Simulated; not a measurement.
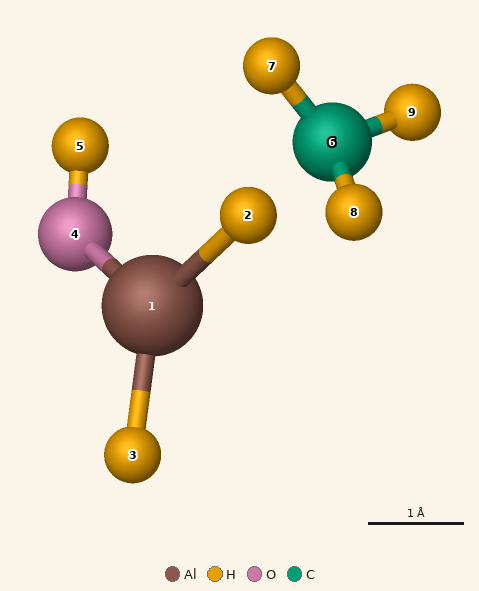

The input geometry (ball-and-stick view, seen at a tilt; atoms are numbered from 1 in the order of the input). Sticks mark near contacts.

## Molecular dynamics of CH6AlO (part 1 of 5)

System: CH6AlO, multiplicity 2.
Method: UHF/6-31G*.

It belongs to a series of runs on one base structure; here: dynamics from the highest image of the converged band. Figures and captions count atoms from 1; the log counts them from 0 in places.

**Input file**
```yaml
crystal:
  periodic: [false, false, false]
  atoms:
    - { symbol: Al, position_ang: [0.032214, -0.069512, -0.016873] }
    - { symbol: H, position_ang: [-0.017589, -0.049309, 1.771666] }
    - { symbol: H, position_ang: [1.358833, 0.149163, -0.861669] }
    - { symbol: O, position_ang: [-1.381603, -0.332183, -0.932329] }
    - { symbol: H, position_ang: [-2.227467, -0.471518, -0.535899] }
    - { symbol: C, position_ang: [-0.003222, -0.022061, 3.317263] }
    - { symbol: H, position_ang: [-0.498468, -0.940243, 3.590653] }
    - { symbol: H, position_ang: [1.047172, 0.014144, 3.557977] }
    - { symbol: H, position_ang: [-0.55147, 0.874717, 3.559211] }
magnetization:
  spin_polarized: true
  initial_magnetization: 1
basis:
  gaussian: { orbitals: "6-31G*" }
hamiltonian:
  xc: hf
md:
  timestep: 0.5
  n_steps: 200
  ensemble: nve
  temperature: 300.0
  initial_velocities: maxwell_boltzmann
  seed: 6595
```

Launch command:
```bash
dft run input.yaml --threads 1 --pin off --max-ram 2048MiB --backend cpu --events-out ev --progress --plain --runs-dir out
```

**Output**
```
Engine: dft, aarch64-unknown-linux-gnu
Functional definition: HF
  exchange = exact_x
  correlation = 0
670 factors; integrals over basis functions are off by at most 6.7e-4 eV
mean field evaluation 1: about -9739.7282 eV, gradient 2.8e1 eV
mean field evaluation 2: about -9739.7582 eV, gradient 2.8e1 eV
mean field evaluation 4: about -9743.4231 eV, gradient 2.9e0 eV
mean field evaluation 8: about -9743.5869 eV, gradient 2.6e-1 eV
mean field -9743.58884950 eV, -358.0702857776 hartree, gradient 3.7e-5 eV, S^2 0.794457; 0 other end points of the search recorded, 0 dependent functions left out
the calculation of the forces begins
reference -9743.58884950 eV, -358.0702857776 hartree; 17, 16 occupied and 44, 45 virtual orbitals, 670 factors
md step     0: t =     0.00 fs  T =   300.0 K  F+E_penalty+E_count = -9743.58884950 eV  E_kin = 0.271446 eV  conserved = -9743.31740351 eV  (40 SCF iters)
these checks for a lower state are left out or cut short: starts, cluster_reference, orbital_swaps, neighbouring_geometries, increment
670 factors; integrals over basis functions are off by at most 6.8e-4 eV
mean field evaluation 16: about -9743.5843 eV, gradient 2.1e-3 eV
mean field -9743.58429527 eV, -358.0701184125 hartree, gradient 1.1e-5 eV, S^2 0.794784; 0 other end points of the search recorded, 0 dependent functions left out
the calculation of the forces begins
reference -9743.58429527 eV, -358.0701184125 hartree; 17, 16 occupied and 44, 45 virtual orbitals, 670 factors
md step     1: t =     0.50 fs  T =   295.1 K  F+E_penalty+E_count = -9743.58429527 eV  E_kin = 0.267026 eV  conserved = -9743.31726974 eV  (30 SCF iters)
[... from here on the SCF iterations and repeated set-up lines of each step are left out, up to the last step ...]
md step     2: t =     1.00 fs  T =   282.0 K  F+E_penalty+E_count = -9743.57208901 eV  E_kin = 0.255120 eV  conserved = -9743.31696877 eV  (30 SCF iters)
md step     3: t =     1.50 fs  T =   265.5 K  F+E_penalty+E_count = -9743.55688018 eV  E_kin = 0.240235 eV  conserved = -9743.31664479 eV  (30 SCF iters)
md step     4: t =     2.00 fs  T =   251.2 K  F+E_penalty+E_count = -9743.54374154 eV  E_kin = 0.227316 eV  conserved = -9743.31642510 eV  (31 SCF iters)
md step     5: t =     2.50 fs  T =   242.9 K  F+E_penalty+E_count = -9743.53614297 eV  E_kin = 0.219761 eV  conserved = -9743.31638168 eV  (30 SCF iters)
md step     6: t =     3.00 fs  T =   241.2 K  F+E_penalty+E_count = -9743.53478963 eV  E_kin = 0.218273 eV  conserved = -9743.31651690 eV  (30 SCF iters)
md step     7: t =     3.50 fs  T =   244.1 K  F+E_penalty+E_count = -9743.53758833 eV  E_kin = 0.220825 eV  conserved = -9743.31676312 eV  (32 SCF iters)
md step     8: t =     4.00 fs  T =   247.3 K  F+E_penalty+E_count = -9743.54073562 eV  E_kin = 0.223735 eV  conserved = -9743.31700070 eV  (32 SCF iters)
md step     9: t =     4.50 fs  T =   247.0 K  F+E_penalty+E_count = -9743.54060456 eV  E_kin = 0.223500 eV  conserved = -9743.31710457 eV  (32 SCF iters)
md step    10: t =     5.00 fs  T =   241.6 K  F+E_penalty+E_count = -9743.53566332 eV  E_kin = 0.218648 eV  conserved = -9743.31701534 eV  (32 SCF iters)
md step    11: t =     5.50 fs  T =   232.7 K  F+E_penalty+E_count = -9743.52733637 eV  E_kin = 0.210545 eV  conserved = -9743.31679118 eV  (32 SCF iters)
md step    12: t =     6.00 fs  T =   223.8 K  F+E_penalty+E_count = -9743.51908438 eV  E_kin = 0.202508 eV  conserved = -9743.31657647 eV  (32 SCF iters)
md step    13: t =     6.50 fs  T =   218.5 K  F+E_penalty+E_count = -9743.51422847 eV  E_kin = 0.197740 eV  conserved = -9743.31648840 eV  (32 SCF iters)
md step    14: t =     7.00 fs  T =   218.4 K  F+E_penalty+E_count = -9743.51418279 eV  E_kin = 0.197654 eV  conserved = -9743.31652908 eV  (32 SCF iters)
md step    15: t =     7.50 fs  T =   223.0 K  F+E_penalty+E_count = -9743.51837890 eV  E_kin = 0.201768 eV  conserved = -9743.31661105 eV  (32 SCF iters)
md step    16: t =     8.00 fs  T =   230.9 K  F+E_penalty+E_count = -9743.52555153 eV  E_kin = 0.208904 eV  conserved = -9743.31664742 eV  (33 SCF iters)
md step    17: t =     8.50 fs  T =   241.5 K  F+E_penalty+E_count = -9743.53508851 eV  E_kin = 0.218486 eV  conserved = -9743.31660239 eV  (33 SCF iters)
md step    18: t =     9.00 fs  T =   255.5 K  F+E_penalty+E_count = -9743.54764912 eV  E_kin = 0.231171 eV  conserved = -9743.31647802 eV  (33 SCF iters)
md step    19: t =     9.50 fs  T =   275.1 K  F+E_penalty+E_count = -9743.56517576 eV  E_kin = 0.248892 eV  conserved = -9743.31628368 eV  (34 SCF iters)
md step    20: t =    10.00 fs  T =   303.6 K  F+E_penalty+E_count = -9743.59074862 eV  E_kin = 0.274728 eV  conserved = -9743.31602075 eV  (33 SCF iters)
md step    21: t =    10.50 fs  T =   345.8 K  F+E_penalty+E_count = -9743.62856253 eV  E_kin = 0.312880 eV  conserved = -9743.31568298 eV  (34 SCF iters)
md step    22: t =    11.00 fs  T =   407.6 K  F+E_penalty+E_count = -9743.68407043 eV  E_kin = 0.368797 eV  conserved = -9743.31527304 eV  (39 SCF iters)
md step    23: t =    11.50 fs  T =   496.4 K  F+E_penalty+E_count = -9743.76405340 eV  E_kin = 0.449191 eV  conserved = -9743.31486261 eV  (39 SCF iters)
md step    24: t =    12.00 fs  T =   620.1 K  F+E_penalty+E_count = -9743.87574995 eV  E_kin = 0.561035 eV  conserved = -9743.31471468 eV  (45 SCF iters)
md step    25: t =    12.50 fs  T =   782.4 K  F+E_penalty+E_count = -9744.02328876 eV  E_kin = 0.707888 eV  conserved = -9743.31540107 eV  (41 SCF iters)
md step    26: t =    13.00 fs  T =   974.7 K  F+E_penalty+E_count = -9744.19969994 eV  E_kin = 0.881949 eV  conserved = -9743.31775069 eV  (39 SCF iters)
md step    27: t =    13.50 fs  T =  1163.4 K  F+E_penalty+E_count = -9744.37520268 eV  E_kin = 1.052668 eV  conserved = -9743.32253499 eV  (40 SCF iters)
md step    28: t =    14.00 fs  T =  1279.5 K  F+E_penalty+E_count = -9744.48731956 eV  E_kin = 1.157733 eV  conserved = -9743.32958624 eV  (39 SCF iters)
md step    29: t =    14.50 fs  T =  1229.7 K  F+E_penalty+E_count = -9744.44825031 eV  E_kin = 1.112640 eV  conserved = -9743.33561033 eV  (37 SCF iters)
md step    30: t =    15.00 fs  T =   959.7 K  F+E_penalty+E_count = -9744.20075563 eV  E_kin = 0.868358 eV  conserved = -9743.33239727 eV  (38 SCF iters)
md step    31: t =    15.50 fs  T =   573.4 K  F+E_penalty+E_count = -9743.83380912 eV  E_kin = 0.518840 eV  conserved = -9743.31496883 eV  (37 SCF iters)
md step    32: t =    16.00 fs  T =   356.3 K  F+E_penalty+E_count = -9743.62286987 eV  E_kin = 0.322401 eV  conserved = -9743.30046884 eV  (38 SCF iters)
md step    33: t =    16.50 fs  T =   512.1 K  F+E_penalty+E_count = -9743.77384006 eV  E_kin = 0.463332 eV  conserved = -9743.31050807 eV  (38 SCF iters)
md step    34: t =    17.00 fs  T =   901.5 K  F+E_penalty+E_count = -9744.14543059 eV  E_kin = 0.815719 eV  conserved = -9743.32971109 eV  (39 SCF iters)
md step    35: t =    17.50 fs  T =  1224.9 K  F+E_penalty+E_count = -9744.44456488 eV  E_kin = 1.108337 eV  conserved = -9743.33622792 eV  (38 SCF iters)
md step    36: t =    18.00 fs  T =  1331.1 K  F+E_penalty+E_count = -9744.53599723 eV  E_kin = 1.204407 eV  conserved = -9743.33158999 eV  (39 SCF iters)
md step    37: t =    18.50 fs  T =  1248.6 K  F+E_penalty+E_count = -9744.45434874 eV  E_kin = 1.129791 eV  conserved = -9743.32455794 eV  (39 SCF iters)
md step    38: t =    19.00 fs  T =  1068.6 K  F+E_penalty+E_count = -9744.28629421 eV  E_kin = 0.966854 eV  conserved = -9743.31943987 eV  (38 SCF iters)
md step    39: t =    19.50 fs  T =   866.1 K  F+E_penalty+E_count = -9744.10045976 eV  E_kin = 0.783686 eV  conserved = -9743.31677354 eV  (40 SCF iters)
md step    40: t =    20.00 fs  T =   682.5 K  F+E_penalty+E_count = -9743.93334067 eV  E_kin = 0.617564 eV  conserved = -9743.31577704 eV  (41 SCF iters)
md step    41: t =    20.50 fs  T =   533.6 K  F+E_penalty+E_count = -9743.79832393 eV  E_kin = 0.482788 eV  conserved = -9743.31553625 eV  (41 SCF iters)
md step    42: t =    21.00 fs  T =   423.3 K  F+E_penalty+E_count = -9743.69840059 eV  E_kin = 0.382969 eV  conserved = -9743.31543195 eV  (43 SCF iters)
md step    43: t =    21.50 fs  T =   353.3 K  F+E_penalty+E_count = -9743.63494661 eV  E_kin = 0.319706 eV  conserved = -9743.31524049 eV  (36 SCF iters)
md step    44: t =    22.00 fs  T =   327.0 K  F+E_penalty+E_count = -9743.61084120 eV  E_kin = 0.295849 eV  conserved = -9743.31499266 eV  (33 SCF iters)
md step    45: t =    22.50 fs  T =   348.3 K  F+E_penalty+E_count = -9743.62994640 eV  E_kin = 0.315193 eV  conserved = -9743.31475388 eV  (35 SCF iters)
md step    46: t =    23.00 fs  T =   421.7 K  F+E_penalty+E_count = -9743.69607597 eV  E_kin = 0.381523 eV  conserved = -9743.31455259 eV  (35 SCF iters)
md step    47: t =    23.50 fs  T =   550.4 K  F+E_penalty+E_count = -9743.81249673 eV  E_kin = 0.497979 eV  conserved = -9743.31451729 eV  (41 SCF iters)
md step    48: t =    24.00 fs  T =   735.0 K  F+E_penalty+E_count = -9743.98009892 eV  E_kin = 0.665063 eV  conserved = -9743.31503580 eV  (47 SCF iters)
md step    49: t =    24.50 fs  T =   967.3 K  F+E_penalty+E_count = -9744.19197487 eV  E_kin = 0.875256 eV  conserved = -9743.31671935 eV  (39 SCF iters)
md step    50: t =    25.00 fs  T =  1220.7 K  F+E_penalty+E_count = -9744.42474602 eV  E_kin = 1.104539 eV  conserved = -9743.32020697 eV  (40 SCF iters)
md step    51: t =    25.50 fs  T =  1441.1 K  F+E_penalty+E_count = -9744.62975869 eV  E_kin = 1.303912 eV  conserved = -9743.32584665 eV  (37 SCF iters)
md step    52: t =    26.00 fs  T =  1544.8 K  F+E_penalty+E_count = -9744.73048742 eV  E_kin = 1.397795 eV  conserved = -9743.33269231 eV  (38 SCF iters)
md step    53: t =    26.50 fs  T =  1443.5 K  F+E_penalty+E_count = -9744.64246235 eV  E_kin = 1.306087 eV  conserved = -9743.33637498 eV  (37 SCF iters)
md step    54: t =    27.00 fs  T =  1120.8 K  F+E_penalty+E_count = -9744.34313448 eV  E_kin = 1.014133 eV  conserved = -9743.32900135 eV  (36 SCF iters)
md step    55: t =    27.50 fs  T =   735.9 K  F+E_penalty+E_count = -9743.97625959 eV  E_kin = 0.665872 eV  conserved = -9743.31038774 eV  (37 SCF iters)
md step    56: t =    28.00 fs  T =   578.1 K  F+E_penalty+E_count = -9743.82423879 eV  E_kin = 0.523083 eV  conserved = -9743.30115579 eV  (38 SCF iters)
md step    57: t =    28.50 fs  T =   777.7 K  F+E_penalty+E_count = -9744.01805618 eV  E_kin = 0.703720 eV  conserved = -9743.31433602 eV  (37 SCF iters)
md step    58: t =    29.00 fs  T =  1149.8 K  F+E_penalty+E_count = -9744.37069446 eV  E_kin = 1.040393 eV  conserved = -9743.33030192 eV  (39 SCF iters)
md step    59: t =    29.50 fs  T =  1432.1 K  F+E_penalty+E_count = -9744.62965623 eV  E_kin = 1.295753 eV  conserved = -9743.33390337 eV  (39 SCF iters)
md step    60: t =    30.00 fs  T =  1519.2 K  F+E_penalty+E_count = -9744.70403053 eV  E_kin = 1.374631 eV  conserved = -9743.32939988 eV  (38 SCF iters)
md step    61: t =    30.50 fs  T =  1445.4 K  F+E_penalty+E_count = -9744.63168237 eV  E_kin = 1.307829 eV  conserved = -9743.32385310 eV  (38 SCF iters)
md step    62: t =    31.00 fs  T =  1283.0 K  F+E_penalty+E_count = -9744.48083598 eV  E_kin = 1.160895 eV  conserved = -9743.31994120 eV  (40 SCF iters)
md step    63: t =    31.50 fs  T =  1090.3 K  F+E_penalty+E_count = -9744.30420326 eV  E_kin = 0.986563 eV  conserved = -9743.31764054 eV  (40 SCF iters)
md step    64: t =    32.00 fs  T =   904.0 K  F+E_penalty+E_count = -9744.13425078 eV  E_kin = 0.817938 eV  conserved = -9743.31631299 eV  (41 SCF iters)
md step    65: t =    32.50 fs  T =   746.0 K  F+E_penalty+E_count = -9743.99043155 eV  E_kin = 0.674952 eV  conserved = -9743.31547997 eV  (42 SCF iters)
md step    66: t =    33.00 fs  T =   630.6 K  F+E_penalty+E_count = -9743.88550175 eV  E_kin = 0.570604 eV  conserved = -9743.31489815 eV  (41 SCF iters)
md step    67: t =    33.50 fs  T =   568.4 K  F+E_penalty+E_count = -9743.82874159 eV  E_kin = 0.514264 eV  conserved = -9743.31447800 eV  (37 SCF iters)
md step    68: t =    34.00 fs  T =   566.7 K  F+E_penalty+E_count = -9743.82695784 eV  E_kin = 0.512731 eV  conserved = -9743.31422697 eV  (37 SCF iters)
md step    69: t =    34.50 fs  T =   629.9 K  F+E_penalty+E_count = -9743.88415712 eV  E_kin = 0.569935 eV  conserved = -9743.31422231 eV  (34 SCF iters)
md step    70: t =    35.00 fs  T =   757.9 K  F+E_penalty+E_count = -9744.00037017 eV  E_kin = 0.685778 eV  conserved = -9743.31459213 eV  (41 SCF iters)
md step    71: t =    35.50 fs  T =   944.3 K  F+E_penalty+E_count = -9744.16991119 eV  E_kin = 0.854415 eV  conserved = -9743.31549603 eV  (42 SCF iters)
md step    72: t =    36.00 fs  T =  1173.8 K  F+E_penalty+E_count = -9744.37924838 eV  E_kin = 1.062100 eV  conserved = -9743.31714818 eV  (40 SCF iters)
md step    73: t =    36.50 fs  T =  1419.3 K  F+E_penalty+E_count = -9744.60409444 eV  E_kin = 1.284173 eV  conserved = -9743.31992099 eV  (43 SCF iters)
md step    74: t =    37.00 fs  T =  1636.0 K  F+E_penalty+E_count = -9744.80460928 eV  E_kin = 1.480262 eV  conserved = -9743.32434727 eV  (38 SCF iters)
md step    75: t =    37.50 fs  T =  1756.5 K  F+E_penalty+E_count = -9744.91977652 eV  E_kin = 1.589309 eV  conserved = -9743.33046790 eV  (37 SCF iters)
md step    76: t =    38.00 fs  T =  1698.0 K  F+E_penalty+E_count = -9744.87214684 eV  E_kin = 1.536363 eV  conserved = -9743.33578416 eV  (37 SCF iters)
md step    77: t =    38.50 fs  T =  1413.8 K  F+E_penalty+E_count = -9744.61225514 eV  E_kin = 1.279214 eV  conserved = -9743.33304074 eV  (35 SCF iters)
md step    78: t =    39.00 fs  T =  1001.3 K  F+E_penalty+E_count = -9744.22237212 eV  E_kin = 0.905981 eV  conserved = -9743.31639117 eV  (35 SCF iters)
md step    79: t =    39.50 fs  T =   741.7 K  F+E_penalty+E_count = -9743.97124079 eV  E_kin = 0.671130 eV  conserved = -9743.30011057 eV  (37 SCF iters)
md step    80: t =    40.00 fs  T =   867.0 K  F+E_penalty+E_count = -9744.09210411 eV  E_kin = 0.784461 eV  conserved = -9743.30764280 eV  (37 SCF iters)
md step    81: t =    40.50 fs  T =  1271.9 K  F+E_penalty+E_count = -9744.47869942 eV  E_kin = 1.150885 eV  conserved = -9743.32781429 eV  (37 SCF iters)
md step    82: t =    41.00 fs  T =  1647.0 K  F+E_penalty+E_count = -9744.82713720 eV  E_kin = 1.490209 eV  conserved = -9743.33692797 eV  (37 SCF iters)
md step    83: t =    41.50 fs  T =  1802.8 K  F+E_penalty+E_count = -9744.96503274 eV  E_kin = 1.631182 eV  conserved = -9743.33385067 eV  (37 SCF iters)
md step    84: t =    42.00 fs  T =  1740.6 K  F+E_penalty+E_count = -9744.90201894 eV  E_kin = 1.574948 eV  conserved = -9743.32707100 eV  (38 SCF iters)
md step    85: t =    42.50 fs  T =  1545.7 K  F+E_penalty+E_count = -9744.72000774 eV  E_kin = 1.398616 eV  conserved = -9743.32139215 eV  (37 SCF iters)
md step    86: t =    43.00 fs  T =  1303.1 K  F+E_penalty+E_count = -9744.49682898 eV  E_kin = 1.179068 eV  conserved = -9743.31776127 eV  (38 SCF iters)
md step    87: t =    43.50 fs  T =  1071.6 K  F+E_penalty+E_count = -9744.28528101 eV  E_kin = 0.969572 eV  conserved = -9743.31570906 eV  (39 SCF iters)
md step    88: t =    44.00 fs  T =   886.2 K  F+E_penalty+E_count = -9744.11646567 eV  E_kin = 0.801877 eV  conserved = -9743.31458905 eV  (39 SCF iters)
md step    89: t =    44.50 fs  T =   767.0 K  F+E_penalty+E_count = -9744.00792786 eV  E_kin = 0.693980 eV  conserved = -9743.31394793 eV  (42 SCF iters)
md step    90: t =    45.00 fs  T =   725.3 K  F+E_penalty+E_count = -9743.96983298 eV  E_kin = 0.656234 eV  conserved = -9743.31359871 eV  (36 SCF iters)
md step    91: t =    45.50 fs  T =   766.9 K  F+E_penalty+E_count = -9744.00752028 eV  E_kin = 0.693926 eV  conserved = -9743.31359391 eV  (37 SCF iters)
md step    92: t =    46.00 fs  T =   891.4 K  F+E_penalty+E_count = -9744.12069081 eV  E_kin = 0.806573 eV  conserved = -9743.31411818 eV  (35 SCF iters)
md step    93: t =    46.50 fs  T =  1089.1 K  F+E_penalty+E_count = -9744.30077207 eV  E_kin = 0.985408 eV  conserved = -9743.31536431 eV  (39 SCF iters)
md step    94: t =    47.00 fs  T =  1338.1 K  F+E_penalty+E_count = -9744.52823672 eV  E_kin = 1.210717 eV  conserved = -9743.31752001 eV  (38 SCF iters)
md step    95: t =    47.50 fs  T =  1601.8 K  F+E_penalty+E_count = -9744.77018509 eV  E_kin = 1.449315 eV  conserved = -9743.32086963 eV  (37 SCF iters)
md step    96: t =    48.00 fs  T =  1825.2 K  F+E_penalty+E_count = -9744.97717934 eV  E_kin = 1.651445 eV  conserved = -9743.32573418 eV  (37 SCF iters)
md step    97: t =    48.50 fs  T =  1933.5 K  F+E_penalty+E_count = -9745.08117355 eV  E_kin = 1.749482 eV  conserved = -9743.33169179 eV  (41 SCF iters)
md step    98: t =    49.00 fs  T =  1847.4 K  F+E_penalty+E_count = -9745.00712638 eV  E_kin = 1.671520 eV  conserved = -9743.33560632 eV  (37 SCF iters)
md step    99: t =    49.50 fs  T =  1541.3 K  F+E_penalty+E_count = -9744.72509120 eV  E_kin = 1.394605 eV  conserved = -9743.33048604 eV  (38 SCF iters)
md step   100: t =    50.00 fs  T =  1141.2 K  F+E_penalty+E_count = -9744.34599503 eV  E_kin = 1.032560 eV  conserved = -9743.31343462 eV  (37 SCF iters)
md step   101: t =    50.50 fs  T =   922.2 K  F+E_penalty+E_count = -9744.13522739 eV  E_kin = 0.834452 eV  conserved = -9743.30077553 eV  (38 SCF iters)
md step   102: t =    51.00 fs  T =  1063.9 K  F+E_penalty+E_count = -9744.27293414 eV  E_kin = 0.962616 eV  conserved = -9743.31031772 eV  (38 SCF iters)
md step   103: t =    51.50 fs  T =  1432.9 K  F+E_penalty+E_count = -9744.62457378 eV  E_kin = 1.296540 eV  conserved = -9743.32803366 eV  (38 SCF iters)
md step   104: t =    52.00 fs  T =  1751.4 K  F+E_penalty+E_count = -9744.91965579 eV  E_kin = 1.584704 eV  conserved = -9743.33495185 eV  (37 SCF iters)
md step   105: t =    52.50 fs  T =  1867.3 K  F+E_penalty+E_count = -9745.02134961 eV  E_kin = 1.689568 eV  conserved = -9743.33178172 eV  (38 SCF iters)
md step   106: t =    53.00 fs  T =  1790.4 K  F+E_penalty+E_count = -9744.94578632 eV  E_kin = 1.620034 eV  conserved = -9743.32575246 eV  (37 SCF iters)
md step   107: t =    53.50 fs  T =  1597.9 K  F+E_penalty+E_count = -9744.76655764 eV  E_kin = 1.445841 eV  conserved = -9743.32071707 eV  (38 SCF iters)
md step   108: t =    54.00 fs  T =  1365.5 K  F+E_penalty+E_count = -9744.55296749 eV  E_kin = 1.235515 eV  conserved = -9743.31745237 eV  (40 SCF iters)
md step   109: t =    54.50 fs  T =  1146.0 K  F+E_penalty+E_count = -9744.35253943 eV  E_kin = 1.036882 eV  conserved = -9743.31565758 eV  (41 SCF iters)
md step   110: t =    55.00 fs  T =   970.1 K  F+E_penalty+E_count = -9744.19257293 eV  E_kin = 0.877767 eV  conserved = -9743.31480573 eV  (40 SCF iters)
md step   111: t =    55.50 fs  T =   853.5 K  F+E_penalty+E_count = -9744.08667311 eV  E_kin = 0.772225 eV  conserved = -9743.31444780 eV  (40 SCF iters)
md step   112: t =    56.00 fs  T =   803.0 K  F+E_penalty+E_count = -9744.04093182 eV  E_kin = 0.726602 eV  conserved = -9743.31433018 eV  (35 SCF iters)
```

Run time: the run behind this (9 atoms in its input) took 2.7 min of wall time on one thread of Arm Neoverse V1, with a peak memory of 0.1 GiB. The host was shared, and the program was a development build.
